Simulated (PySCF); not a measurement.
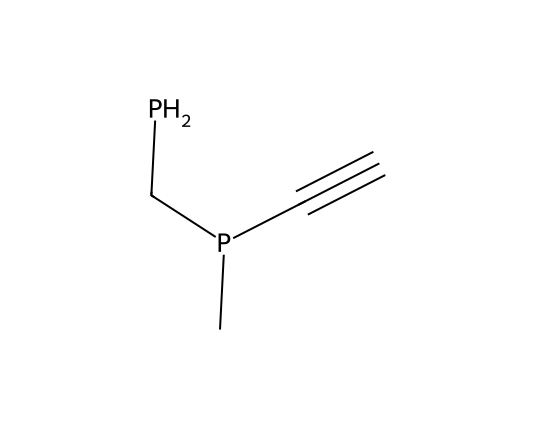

2D structure.

> Give its SMILES.

C#CP(C)CP

> What is the molecular formula?

C4H8P2.

> An optimisation with GFN2-xTB gave a structure of which point group?

C1. Other conformers may differ.

The parts below concern this one geometry. Atoms keep their numbers from picture to picture. The geometry was computed by an optimisation with GFN2-xTB. No frequency run is at hand to confirm it as a minimum.

## Dipole moment

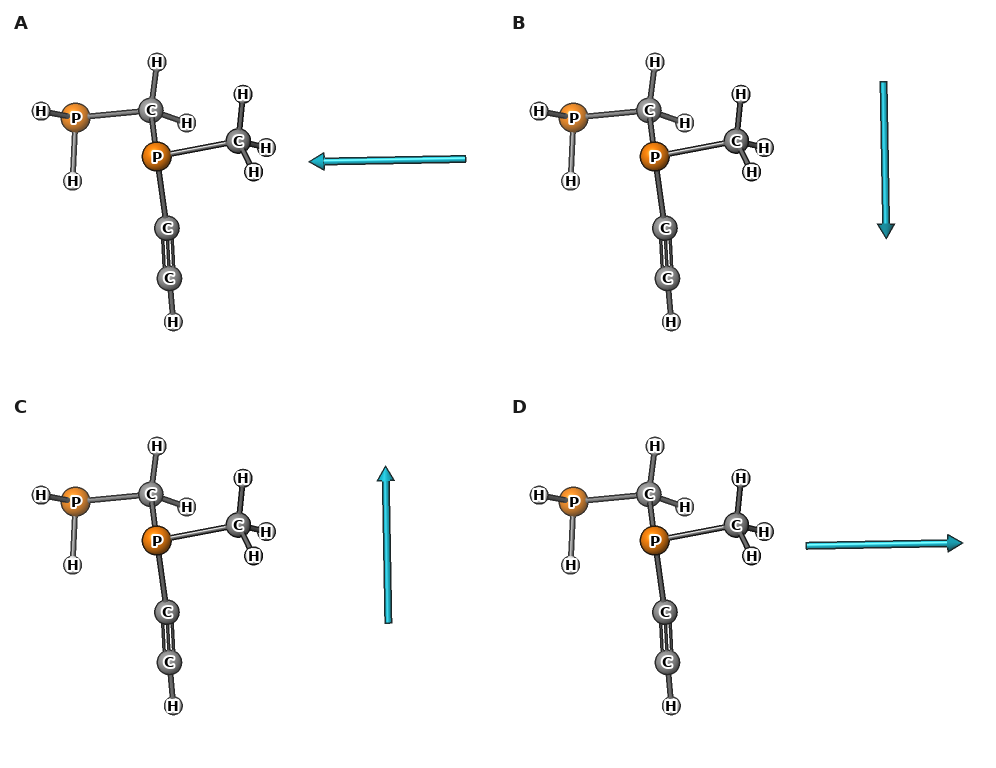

The same molecule four times, each with an arrow. No frequency run is at hand to confirm it as a minimum. Properties computed with PBE0/def2-SVPD, gas phase (PySCF 2.14.0).

> Which arrow points along the dipole moment, from the negative to the positive end?

D. The dipole moment is 1.58 D.

## Excitation

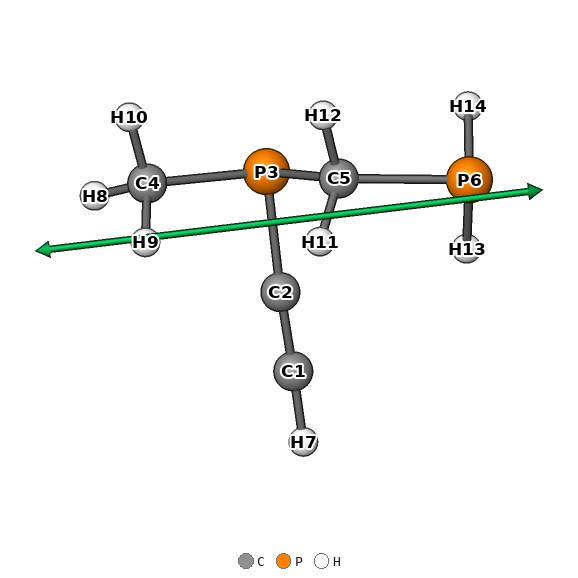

The double arrow shows the direction of the transition dipole to excited singlet state 7 (its length means nothing). No frequency run is at hand to confirm it as a minimum. Level of theory: TDDFT PBE0/def2-SVPD, vertical, gas phase, core orbitals frozen in the response (PySCF 2.14.0).

> How is the transition polarised?

Close to the long direction C4···P6.

> Give its energy, strength and character.

6.81 eV (182 nm), oscillator strength 0.056, mainly HOMO → LUMO+3 (weight 0.64); transition dipole 1.48 D.

## Polarisability

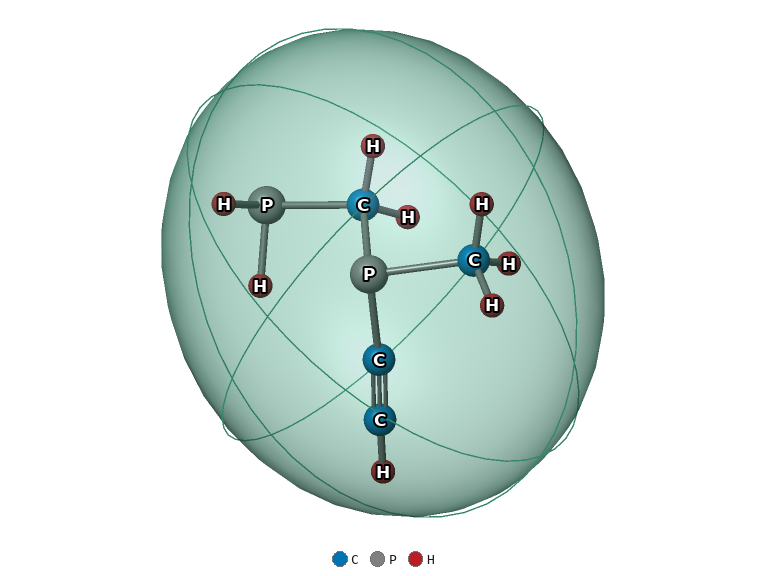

The ellipsoid shows the static dipole polarisability: its half-axes are proportional to the principal values. No frequency run is at hand to confirm it as a minimum. Method: PBE0/def2-SVPD (PySCF 2.14.0).

> How large and how anisotropic is the polarisability?

Principal values 78.1, 108.0, 110.4 bohr³; mean 98.8 bohr³ (14.65 Å³); anisotropy 31.1 bohr³, so the longest axis is 1.41 times the shortest.

The geometry is semi-empirical. Around P such bond lengths and angles can be off by a tenth of an ångström or more and by several degrees, and values that hang on the shape move with them.

The TDDFT PBE0/def2-SVPD run behind this (14 atoms in its input) took 39 s on one thread of Arm Neoverse V1, with a peak memory of 0.77 GiB. The host was shared with other jobs.
